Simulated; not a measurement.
**CH2S (SMILES C=S): density, localisation and related maps**

```xyz
4

C    -0.0822   -0.0484   -0.0453
S     1.3228    0.4393    0.5427
H    -0.9617   -0.1803    0.5857
H    -0.2234   -0.2708   -1.1034
```

Geometry: PBE0-D4/def2-TZVP.

Computed with RKS PBE0-D4/def2-TZVPP.

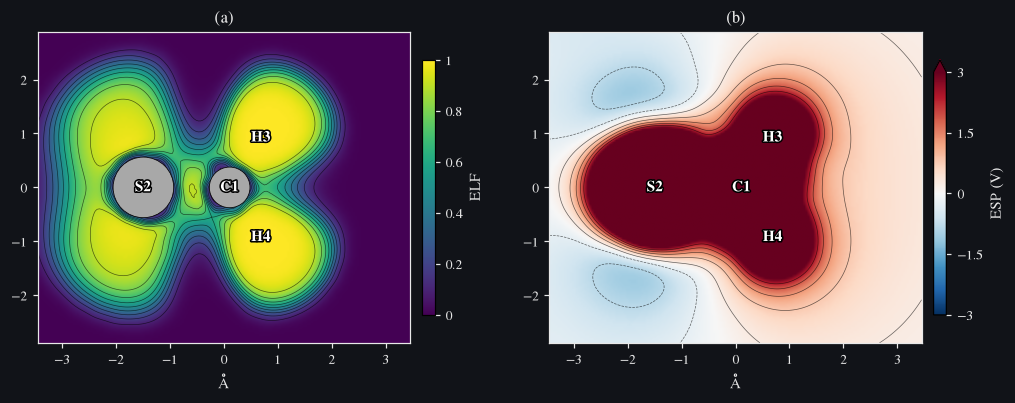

Figure 1. (a) ELF; (b) molecular electrostatic potential on the molecular plane. Grey discs cover the atomic cores in the ELF map.

**What does the map show?**

The plane passes through C, S and H nuclei. C–S (1.60 Å): the ELF peaks at about 0.90 between the atoms: a covalent bond. C–H (1.09 Å): the ELF climbs to about 1 towards the hydrogen, as it does in any bond to H: an ordinary covalent bond to hydrogen. The ELF also peaks beside S2, away from the bonds: lone-pair regions. In this plane, outside the dense part of the molecule, the potential is most negative (−1.1 V) near S2.

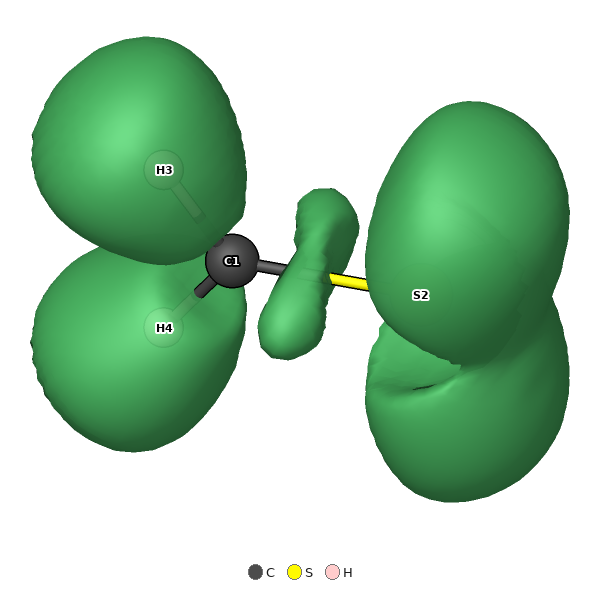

Figure 2. Isosurface of the ELF at 0.8 (green), seen at an oblique angle. Only the valence region is drawn (cores and ρ < 0.01 e/Å³ removed).

**What do the ELF domains correspond to?**

At this value the surface marks out one region between bonded C–S atoms (shared pairs), two regions around hydrogen nuclei and one ring or bowl of non-bonding electrons around S.

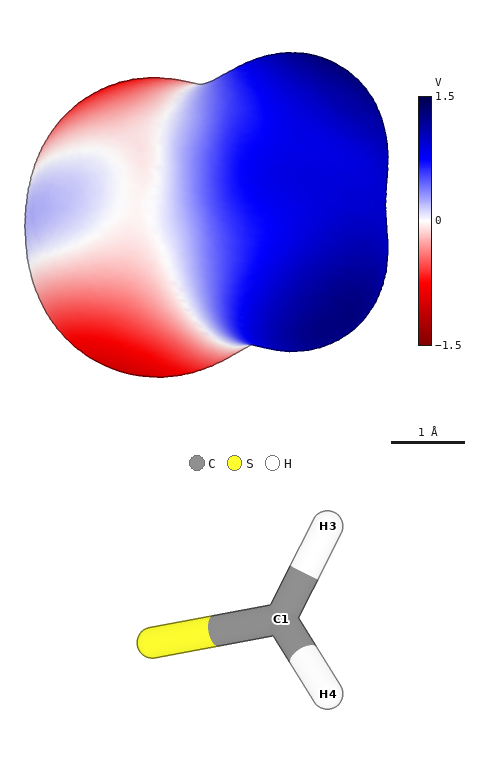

Figure 3. The electrostatic potential painted on the density surface at 0.002 e/bohr³, seen at a tilt; the colour scale runs from red (negative) to blue (positive). The bare structure is drawn below in the same view.

**Which sites attract a positive test charge, and which a negative one?**

A positive charge is drawn to the negative regions and a negative charge to the positive ones. The most negative region (about −1.0 V) lies over S2, the most positive (about +1.3 V) over H3 and H4.

Timing: a run of the PBE0-D4/def2-TZVPP single point behind this (4 atoms in its input) needed 0.6 s of wall time on 2 threads of Arm Neoverse V1. Launch command: `dft run in.yaml --threads 2 --pin off --events-out ev --progress --plain --max-ram 4352MiB`. The host was shared with other jobs. The program was a development build.
